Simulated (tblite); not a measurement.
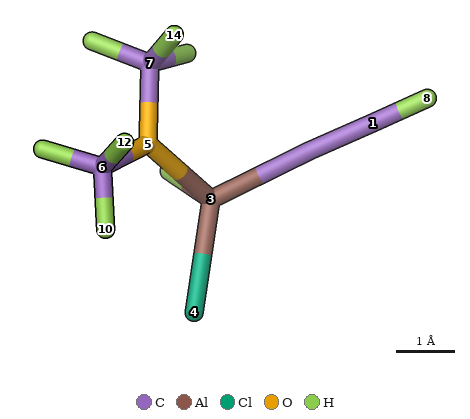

Fig. 1: The structure (stick view, seen at a tilt; atoms are numbered from 1 in the order of the input). Sticks mark near contacts. Bond lengths as drawn: Al–C 1.97 Å, Al–Cl 2.05 Å, Al–H 1.55 Å, Al–O 1.93 Å, C–C 1.21 Å, C–H 1.06 to 1.09 Å and C–O 1.41 Å.

## Relaxed scan of C4H8AlClO

C4H8AlClO, computed with GFN2-xTB relaxed scan under a harmonic restraint, gas phase (tblite 0.8.0).

Input:
```
{"job": {"xc": "GFN2-xTB", "basis": "xTB", "coordinate": [["t", [6, 2, 5, 4], 0.3333333333333333], ["t", [2, 5, 6, 4], 0.3333333333333333], ["t", [5, 6, 2, 4], 0.3333333333333333]], "kind": "drive"}, "charge": 0, "multiplicity": 1}
C      3.134384    -0.496158     0.793030
C      2.232457     0.090179     0.238761
Al     0.857420     1.141659    -0.694132
Cl     0.830824     1.160119    -2.740533
O     -0.671229     0.071730    -0.210794
C     -1.612241    -0.657230    -0.969955
C     -0.857417    -0.039840     1.183379
H      3.913681    -1.012635     1.283802
H      0.378475     2.445515    -0.002281
H     -1.364833    -0.496591    -2.018018
H     -2.626662    -0.298924    -0.771323
H     -1.550705    -1.724317    -0.737698
H     -1.838167     0.344928     1.475300
H     -0.757284    -1.079865     1.504586
H     -0.073116     0.559420     1.643963
```

The first line tells a small driver script what to run in tblite; the rest is the geometry in Å.

Hardware: 1 CPU thread, shared host.

Launched with:
```bash
OMP_NUM_THREADS=1 python <driver script> task.json out
```

The program's output:
```
point  coordinate     E/eV
  0      1.000     -608.10408
  1      0.800     -608.10400
  2      0.400     -608.10387
  3      0.100     -608.10360
  4     -0.200     -608.10341
  5     -0.500     -608.10319
  6     -0.800     -608.10274
  7     -1.200     -608.10248
```

Summary:

```json
{"quantity": "outcome", "value": "converged"}
{"quantity": "peak memory", "value": "0.19 GiB"}
```

Time and hardware: the tblite run behind this (15 atoms in its input) took 0.39 s on one thread of Arm Neoverse V2. The machine was shared, so the time is rough.
